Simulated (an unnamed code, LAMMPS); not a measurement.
# Localised basis functions on free surface of ionic liquid triethylsulfonium Cl- with Li salt at 450 K (71 atoms), part 3 of 3

Wanted: errors and times of a linear-scaling basis for free surface of ionic liquid triethylsulfonium Cl- with Li salt at 450 K (71 atoms). A setting counts as converged where the r.m.s. difference of forces stays under 1 % of the r.m.s. force.

unnamed code; Kohn-Sham DFT, PBE+D3(BJ), PAW (set soft_2), plane waves.

The cell: 18 C, 3 S, 45 H, 4 Cl and 1 Li. The network of contacts between molecules at the start is that of the classical potential that made the cell. Beside vacuum, support functions can miss their usual error bounds without a warning. Only the Γ point is sampled, in a cell whose shortest periodic width is 9 Å.

So far. Step 12 (Support functions medium, radius 5.64 Å): Forces differ from the reference by 6.0 meV/Å r.m.s., 0.58 % of their size, within a tolerance of 1 %; the energy by -3.0 meV/atom. It took 3.4 min and 23 cycles; the reference's time can't be set against it, since the two runs asked for unlike analyses.

**13. Other settings**

Changed here: accuracy = "low", scf.mixing.algorithm = "anderson" and scf.mixing.beta = 0.5.

This step: Kohn-Sham DFT, PBE+D3(BJ), PAW (set soft_2), plane waves (unnamed code).

input.yaml

```yaml
crystal:
  lattice:
    - [8.91343, 0.0, 0.0]
    - [0.0, 8.91343, 0.0]
    - [0.0, 0.0, 21.57117]
  atoms:
    [... the 71 atom lines of step 3 ...]
kpoints:
  mp_grid: { grid: [1, 1, 1] }
hamiltonian:
  xc: pbe
  dispersion: d3bj
scf:
  occupations: { method: fixed }
  mixing: { algorithm: anderson, beta: 0.5 }
output:
  forces: true
  populations: true
  dos:
    method: { smearing: { sigma: 0.1 } }
    de: 0.1
    projected: { site_lists: { C: [C], Cl: [Cl], H: [H], Li: [Li], S: [S] } }
  eigenvalues: true
accuracy: low
```

Command:

```sh
> dft run input.yaml --threads 4 --pin off --max-ram 8192MiB --backend cpu --events-out ev --progress --plain --runs-dir out
```

Numbers of over 12 decimals in the logs are rounded to 6 here.

Log:

```text
[...]
Crystal: 71 atoms, lattice volume = 1713.813 Å³
Basis set: ecut = 420 eV, 33425 PW (Γ), exchange–correlation on 120×120×300 points (8 copies of the dense FFT grid, shifted against one another)
Bands: 154, of which v1, the nominal top of the filled ones, is band 83 counted from 1 (82 counted from 0)
Symmetry: 1 space group operations
[...]
k-points: 1
[...]
SCF iter   1: F=—  HF=-12474.096071 eV  |F-HF|=—  |Δ(HF+E_count)|=         —  Δρ=4.77e-3  dr2=1.54e0  ethr=1.77e-3  ⟨swp⟩=5.0  Hψ=570  notcnv=0  defer=67
[...]
SCF iter   8: F=-12473.467199 eV  HF=-12473.467198 eV  |F-HF|=1.18e-7  |Δ(HF+E_count)|=   1.30e-6  Δρ=3.12e-6  dr2=8.71e-8  ethr=6.02e-11  ⟨swp⟩=25.0  Hψ=1305  notcnv=0
SCF 1 converged in 8 iterations: F = -12473.467199 eV  dr2 = 8.71e-8
[...]
SCF converged after 8 iterations
[...]
Free energy (F): -12473.467199 eV
[...]
Internal energy: -12473.467199 eV  (E = F + TS)
E sigma→0 (E₀):  -12473.467199 eV
Fermi energy:    -2.019064 eV
[...]
--- Forces (eV/Å), atoms counted from 1 ---
  atom   1  C     -1.74655943    -0.26298524     1.37849250
  atom   2  C     -0.92380572     0.92201057     1.58760295
  atom   3  S      0.95807802     1.71499019    -1.23809173
  atom   4  C      1.60520779     0.28226870    -2.11854728
  atom   5  C      0.15750405     0.50905849    -1.24292455
  atom   6  C     -0.22588493    -0.36327940    -0.20992620
  atom   7  C      1.26544632    -0.01898977     0.90470289
  atom   8  H      0.54903696    -1.72190177     0.04593200
  atom   9  H      1.34231687     0.04258501    -0.32159662
  atom  10  H      0.18725269     1.16837089    -0.48647963
  atom  11  H      0.02335951    -0.26720373    -0.96708398
  atom  12  H      0.61273470    -1.26301375    -0.60985454
  atom  13  H     -0.97099515    -0.80586562     1.57784614
  atom  14  H     -0.31117672     0.48371103     0.66881092
[...]
atom  70  Cl    -0.16781528     0.17740144     0.00349236
  atom  71  Li     0.19314633     0.06212965    -0.21727876
  max |Σ_I F_I| component: 1.22e-4 eV/Å
--- Band table (eV) ---
[...]
--- Löwdin populations: 71 sites ---
  site symbol       q [e]
     0      C      4.4350
     1      C      4.3158
     2      S      5.2595
[...]
70     Li      2.2650
  spilling = 0.014738 (of n_electrons = 166.000000)
```

Elapsed: 7.2 s, on 4 threads of Arm Neoverse V2, shared host; peak memory 1.3 GiB.

Forces differ from the reference by 0.021 meV/Å r.m.s., 0.0021 % of their size, well within a tolerance of 1 %.

**14. The ladder side by side**

Differences are against the plane-wave reference (Kohn-Sham DFT, PBE+D3(BJ), PAW (set soft_2), plane waves), whose r.m.s. force component is 1.04 eV/Å. Energies are set beside the reference only for runs with its functional, potentials and electron count. Times are for 4 threads of Arm Neoverse V2, shared host. The reference's time includes the DOS, ELF and grids, which some other runs skip.

```
                                                                          run  Δ force, r.m.s. (meV/Å)  share of r.m.s. force (%)  Δ energy (meV/atom)  Δ gap (eV)  cycles     time  host memory (GiB)
                                                                    reference                        -                          -                    -           -       8    8.4 s                1.3
                                                     support functions medium                     6.01                      0.577                -2.98     -5.0e-4      19     74 s                2.7
                                                        support functions low                     6.18                      0.593                -2.98           0      17     69 s                2.5
                                                       support functions high                     5.92                      0.569                -3.00     -3.0e-4      23  3.1 min                5.0
                                      support functions medium, radius 3.65 Å                     6.03                      0.578                -2.98     -4.0e-4      19     62 s                2.6
                                      support functions medium, radius 3.95 Å                     6.02                      0.578                -2.98      1.0e-4      21     73 s                2.6
                                      support functions medium, radius 4.21 Å                     6.03                      0.578                -2.98     -5.0e-4      18     72 s                2.9
                                      support functions medium, radius 4.51 Å                     6.07                      0.582                -2.98     -2.0e-4      17     81 s                3.2
                                      support functions medium, radius 5.08 Å                     6.03                      0.579                -2.98     -9.0e-4      24  1.9 min                3.8
                                      support functions medium, radius 5.64 Å                     6.05                      0.581                -2.98     -2.0e-4      23  3.4 min                4.6
accuracy = "low", scf.mixing.algorithm = "anderson" and scf.mixing.beta = 0.5                    0.021                     0.0021                    0           0       8    7.2 s                1.3
```

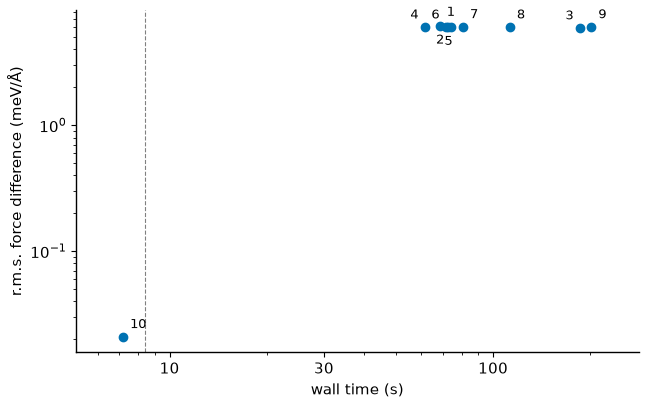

Force difference from the reference against wall time; the dashed line marks the reference's time. Points: 1 support functions medium; 2 support functions low; 3 support functions high; 4 support functions medium, radius 3.65 Å; 5 support functions medium, radius 3.95 Å; 6 support functions medium, radius 4.21 Å; 7 support functions medium, radius 4.51 Å; 8 support functions medium, radius 5.08 Å; 9 support functions medium, radius 5.64 Å; 10 accuracy = "low", scf.mixing.algorithm = "anderson" and scf.mixing.beta = 0.5.

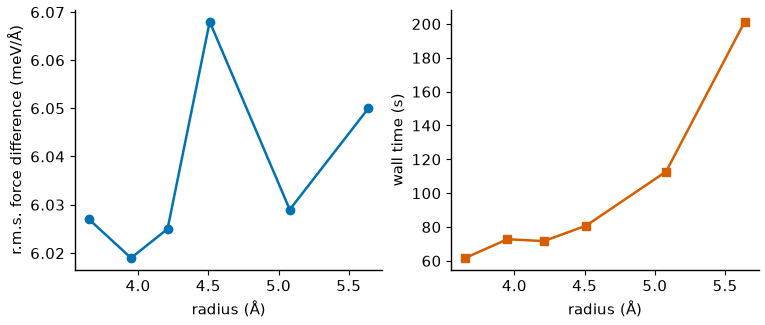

Force difference and time against the radius.

**15. The reference in detail**

The comparisons rest on this run, so its electronic structure is set out here.

Neighbours are counted within 1.34 Å (H-C), 1.85 Å (C-C), 2.21 Å (C-S), 2.98 Å (Cl-Li).

Length of the force by element and coordination:

```
element  coordination  atoms  mean length of the force (eV/Å)  spread  least   most
      C           all     18                             2.41    1.12  0.295   4.23
     Cl           all      4                            0.283  0.0576  0.210  0.344
     Cl             0      1                            0.210       0  0.210  0.210
     Cl             1      3                            0.308  0.0452  0.244  0.344
      H           all     45                             1.26   0.623  0.216   2.97
     Li           all      1                            0.297       0  0.297  0.297
      S           all      3                             2.15   0.646   1.28   2.84
```

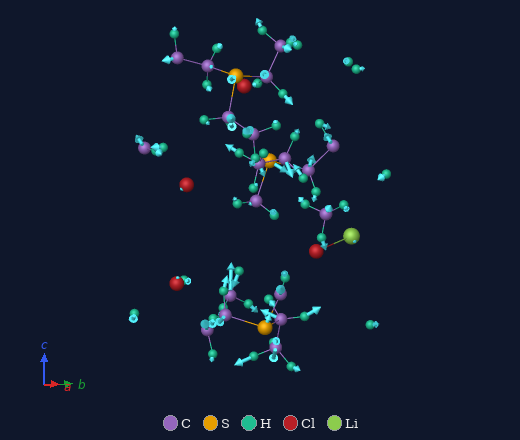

Forces as arrows; the longest in the cell is 4.23 eV/Å. Bonds to atoms that aren't drawn are left out. Some periodic images of atoms are drawn too.

Löwdin charges by element and coordination (they lack the spilled electrons, 0.034 e an atom on average):

```
element  coordination  atoms  mean charge (e)  spread   least    most
      C           all     18           -0.403  0.0659  -0.518  -0.316
     Cl           all      4           -0.800  0.0165  -0.825  -0.780
     Cl             0      1           -0.825       0  -0.825  -0.825
     Cl             1      3           -0.792  0.0097  -0.804  -0.780
      H           all     45            0.220  0.0179   0.178   0.255
     Li           all      1            0.735       0   0.735   0.735
      S           all      3            0.759  0.0336   0.731   0.807
```

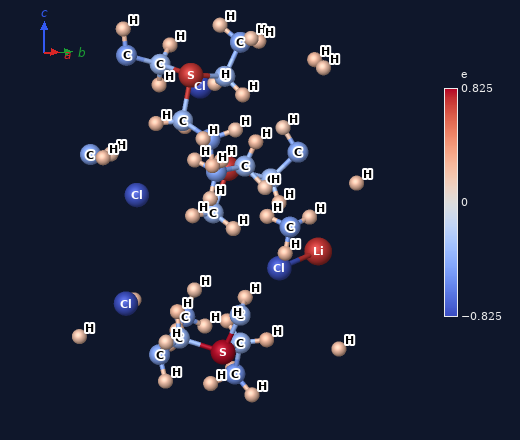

Atoms coloured by Löwdin charge. Bonds to atoms that aren't drawn are left out. Some periodic images of atoms are drawn too.

States in the cell by windows of 1 eV, zero at the Fermi level; the larger projections on atomic orbitals stand beside the total:

```
from (eV)  to (eV)  total   C p  H s  Cl p  S p  C s  Cl s
      -14      -13    4.0   0.7  0.9   0.0  0.0  1.7   0.0
      -13      -12    7.7   0.6  0.9   0.0  0.2  1.1   4.8
      -12      -11   16.2   2.8  4.1   0.0  0.8  4.7   3.0
      -11      -10    2.1   0.5  0.6   0.0  0.1  0.6   0.0
      -10       -9    0.0   0.0  0.0   0.0  0.0  0.0   0.0
       -9       -8    8.7   5.3  1.7   0.0  1.4  0.1   0.0
       -8       -7   17.6  11.3  4.0   0.0  1.6  0.3   0.0
       -7       -6   11.4   7.7  2.6   0.0  0.6  0.1   0.0
       -6       -5   23.3  14.5  6.6   0.0  1.4  0.1   0.0
       -5       -4   23.8  12.4  7.7   0.0  3.2  0.1   0.0
       -4       -3    5.1   2.4  1.8   0.0  0.8  0.0   0.0
       -3       -2    0.0   0.0  0.0   0.0  0.0  0.0   0.0
       -2       -1    0.6   0.0  0.0   0.6  0.0  0.0   0.0
       -1        0   22.6   0.1  0.1  21.9  0.0  0.1   0.0
        0        1    0.8   0.0  0.0   0.8  0.0  0.0   0.0
        1        2    3.7   1.2  0.2   0.0  1.4  0.4   0.0
        2        3    9.3   2.4  0.8   0.0  3.0  1.1   0.0
        3        4    7.1   0.5  1.9   0.0  0.1  0.7   0.0
        4        5   23.5   3.2  5.6   0.1  0.8  1.6   0.0
```

With fixed occupations the program's Fermi level is the highest filled level; weight inside the gap is the broadening of levels at its edges.

Between -26 and -14 eV lie 20 more states.

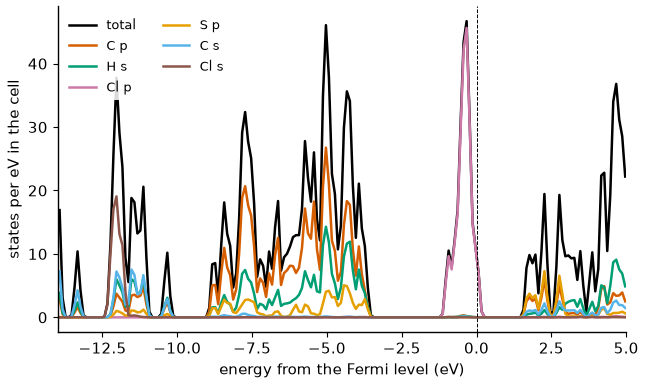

Total and projected density of states, with the broadening of the input.

The levels nearest the highest filled one (over half full), pooled over k-points and spins:

```
level less the highest filled one (eV)  occupation
                                -0.367           2
                                -0.344           2
                                -0.327           2
                                -0.233           2
                                -0.195           2
                                     0           2
                                  1.73           0
                                  1.94           0
                                  2.23           0
                                  2.29           0
                                  2.75           0
                                  2.81           0
```

Planar average of the electrostatic potential energy along the normal, with the Fermi level as zero, after a running mean with a triangular window 4 Å wide at its base:

```
height (Å)  potential energy (eV)
       0.0                   3.87
       0.9                   3.79
       1.7                   3.45
       2.6                   2.65
       3.5                   1.54
       4.3                   0.80
       5.2                   1.17
       6.0                   2.21
       6.9                   3.20
       7.8                   3.44
       8.6                   3.08
       9.5                   2.17
      10.4                   1.16
      11.1                   0.62
      11.9                   0.83
      12.8                   1.51
      13.7                   1.75
      14.5                   1.25
      15.4                   1.02
      16.3                   1.65
      17.1                   2.78
      18.0                   3.58
      18.8                   3.88
      19.7                   3.92
      20.6                   3.90
      21.4                   3.88
```

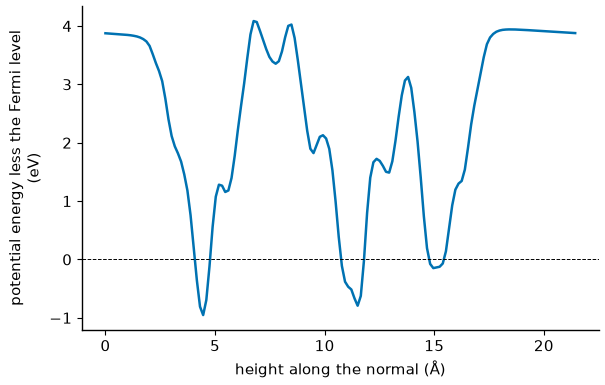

Planar average of the electrostatic potential energy; the dashed line is the Fermi level.

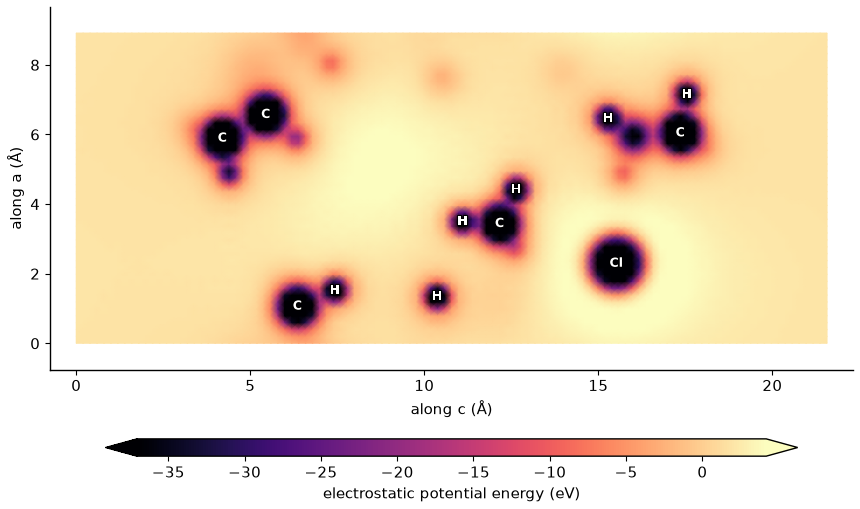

Electrostatic potential energy in the ca plane at fractional y = 0.501, with atoms of C and H and Cl within 0.2 Å of it. With pseudopotentials it is smooth inside the atoms' cores, unlike the true potential.

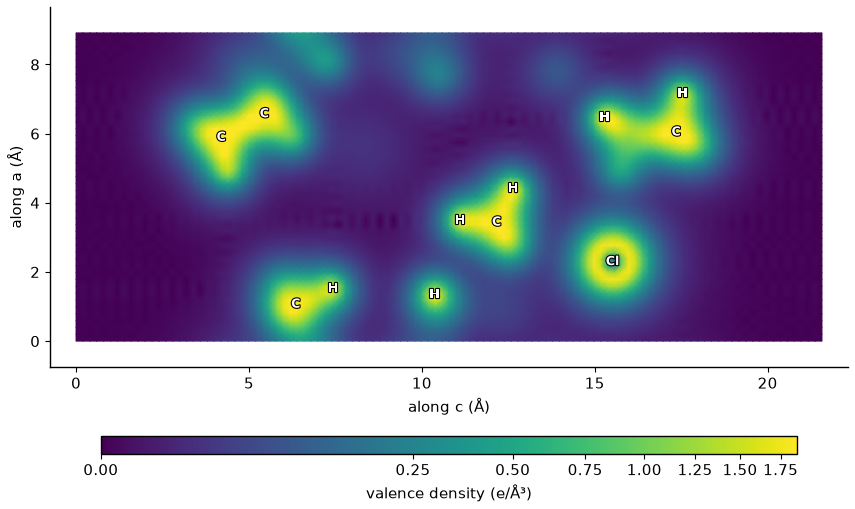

Valence density in the ca plane at fractional y = 0.501, with atoms of C and H and Cl within 0.2 Å of it. It is the smooth field of the valence electrons, not physical close to the nuclei. The colour scale is stretched toward low values.

Mean Löwdin charges: C -0.40, Cl -0.80, H +0.22, Li +0.73, S +0.76 e (they miss 1.5 % of the electrons, so they add up to more than the cell's charge).

**16. Structure statistics**

These statistics describe the geometry on which the runs were made.

Normalised to the volume that the atoms fill. Pair distribution functions g(r), in bins of 0.2 Å:

```
r (Å)  total   H-H    H-C  H-Cl    H-S  H-Li   C-C
 1.00   4.61  0.00  14.35  0.00   0.00  0.00  0.00
 1.20   3.25  0.00  10.10  0.00   0.00  0.00  0.00
 1.40   0.39  0.00   0.00  0.00   0.00  0.00  6.10
 1.60   1.14  1.73   0.00  0.00   0.00  0.00  6.80
 1.80   2.15  4.25   0.00  0.00   0.00  0.00  0.00
 2.00   0.57  0.26   1.10  0.00   0.00  0.00  0.00
 2.20   2.01  1.04   4.96  0.00   0.00  0.00  0.00
 2.40   1.48  1.90   0.46  0.00  10.00  0.00  0.00
 2.60   1.39  1.77   0.76  0.42   3.45  0.00  1.87
 2.80   1.29  0.95   1.31  0.73   2.50  0.00  1.71
 3.00   0.88  1.10   0.80  0.64   1.73  0.00  0.38
 3.20   0.77  0.47   0.77  2.02   1.58  0.00  1.60
 3.40   0.51  0.53   0.46  0.80   1.04  1.06  0.00
 3.60   0.67  0.80   0.41  0.91   0.29  0.92  1.04
 3.80   0.89  0.94   0.63  1.23   1.96  1.58  0.22
 4.00   0.86  0.94   0.97  1.09   0.25  0.00  0.81
 4.20   0.92  0.76   0.95  1.68   0.22  1.29  1.48
 4.40   0.83  0.80   1.14  0.91   0.00  0.62  0.16
 4.60   0.91  0.91   0.83  1.25   0.55  0.00  1.53
 4.80   0.71  0.68   0.76  0.38   0.00  1.56  0.85
 5.00   0.89  0.96   0.86  1.41   0.47  0.95  0.64
 5.20   0.99  0.88   0.94  1.61   0.58  2.13  0.59
 5.40   0.96  0.96   0.85  2.10   0.13  2.00  0.56
 5.60   0.63  0.68   0.52  0.84   0.50  1.87  0.41
 5.80   0.74  0.73   0.71  1.13   0.58  2.42  0.20
 6.00   0.85  0.91   0.71  0.81   0.33  2.60  0.71
 6.20   0.74  0.70   0.52  1.37   1.11  0.62  0.68
 6.40   0.83  0.93   0.63  0.72   1.23  0.84  0.40
```

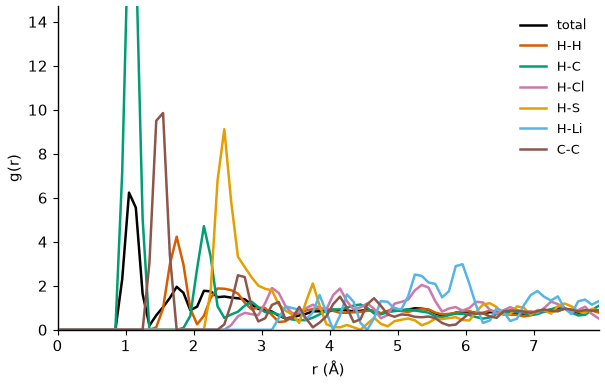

Pair distribution functions, lightly smoothed, with peaks cut at 14.

Bonds by pair of elements; cutoffs follow the first minimum of g(r), held within bounds set by covalent radii, and pairs that aren't listed don't count as bonded:

```
pair A-B  cutoff (Å)  bonds  mean length (Å)  spread (Å)  shortest (Å)  B about A  A about B
     H-C        1.34     45             1.09        0.04          1.02          1        2.5
     C-C        1.85      9             1.51       0.049          1.42          1          1
     C-S        2.21      9             1.84       0.056          1.76        0.5          3
   Cl-Li        2.98      3             2.51        0.07          2.41       0.75          3
```

How many atoms have how many bonded neighbours:

```
element  mean  0   1  3   4
      C     4  0   0  0  18
     Cl  0.75  1   3  0   0
      H     1  0  45  0   0
     Li     3  0   0  1   0
      S     3  0   0  3   0
```

Counting bonds as in the table, all C atoms have 4, 75 % of Cl atoms have 1, all H atoms have 1 and all Li atoms have 3 bonded neighbours.

Local excerpt of 8 atoms (numbers count through the whole input) about Li71, the only Li atom; x, y, z are measured from there.

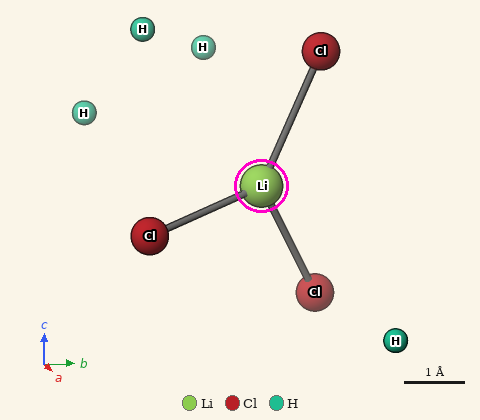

The atoms of the table, within 3.9 Å (arrows a, b, c point along x, y, z); some may hide others; the central atom is ringed.

```
atom      x      y      z  distance (Å)  bonds  Löwdin charge (e)     Fx     Fy  Fz (eV/Å)
Li71   0.00   0.00   0.00          0.00      3               0.73   0.19   0.06      -0.22
Cl70   1.02  -2.09  -0.62          2.41      1              -0.79  -0.17   0.18       0.00
Cl68   0.49   0.92   2.33          2.55      1              -0.78  -0.13  -0.22      -0.23
Cl69  -1.11   1.12  -2.02          2.56      1              -0.80   0.15  -0.01       0.30
 H13  -1.15  -1.80   2.52          3.30      1               0.19  -0.97  -0.81       1.58
 H11  -3.04  -0.41   1.86          3.59      1               0.22   0.02  -0.27      -0.97
 H19  -2.79  -2.48   0.86          3.83      1               0.21  -0.95   0.21       0.48
 H63   2.57   1.79  -2.25          3.86      1               0.25   0.27   0.33       1.71
```

The column of bonds counts only the pairs H-C within 1.34 Å, C-C within 1.85 Å, C-S within 2.21 Å, Cl-Li within 2.98 Å; other neighbours, such as metal atoms beside each other in a compound, aren't counted, and periodic images can show an atom twice.

**17. Results**

| Property | Result |
| --- | --- |
| free energy per atom | -175.6826 eV/atom |
| r.m.s. force component | 1.042 eV/Å |
| gap (highest filled to lowest empty level) | 1.727 eV |
| wall time of the 11 DFT runs | 16 min |

What this shows: Against plane waves at 420 eV, the forces differ by 6.0 meV/Å (0.58 %) with support functions medium. At 71 atoms the fastest of the runs at a preset level, support functions low, takes roughly 8.2 times the time of plane waves (whose run also made extra analyses, so the like-for-like ratio is larger), in 17 SCF cycles against 8. Differences between support functions and plane waves include what basis error the plane-wave run still has. The force difference hardly changes among these support-function runs, which points to the basis of the plane-wave reference as its main source. As the radius goes from 3.65 to 5.64 Å, the force difference goes from 6.0 to 6.0 meV/Å, and the time from 62 s to 3.4 min.

The highest filled and lowest empty levels differ by 1.73 eV (at Γ alone); a semilocal functional tends to put such gaps too low. Counting bonds as in the table, all C atoms have 4, 75 % of Cl atoms have 1, all H atoms have 1 and all Li atoms have 3 bonded neighbours.

What to keep in mind: The force components of 1.0 eV/Å r.m.s. hold both thermal displacement and the mismatch between the potential that made the cell and DFT, above all in bond lengths inside molecules.

[Logs are printed without paths, hosts, clocks, repeated set-up lines and the standing remarks that a program may print on its own settings, such as how far it seeks lower states.]

[Hosts, paths, dates, database ids (printed as entryN), source tags and the programs' standing remarks are cut or masked in the printed files.]
